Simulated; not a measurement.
# Structure: 1T-BiSeBr bilayer

1T-BiSeBr bilayer; a = 4.126 Å in the plane. Cell and atoms were relaxed with PBE with D3(BJ) dispersion.

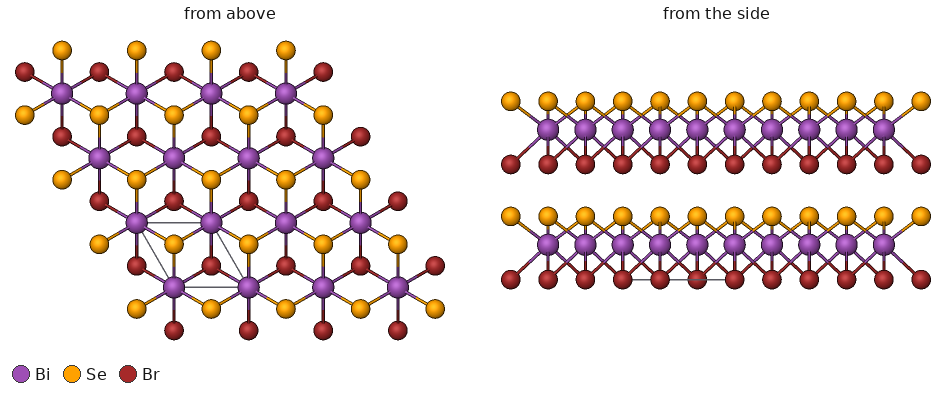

Two layers lie on one another. The gap between them, from the highest nuclei of one to the lowest of the next, measures 2.87 Å, and no bonds cross it. The closest atoms on its two sides are 3.73 Å apart. Each Bi has three Se and three Br neighbours, 2.85–3.06 Å away, at the corners of a distorted octahedron. Seen from above, the upper and lower neighbours of Bi show at different places, turned by about 60°, which tells the octahedron from a prism.

Measured cost: 1.8 min on 4 threads of Intel Xeon Platinum 8488C (Sapphire Rapids), shared host (cell relaxation, PBE-D3(BJ), BiSeBr, 6 atoms, k-mesh 12×12×1, cutoff 420 eV).
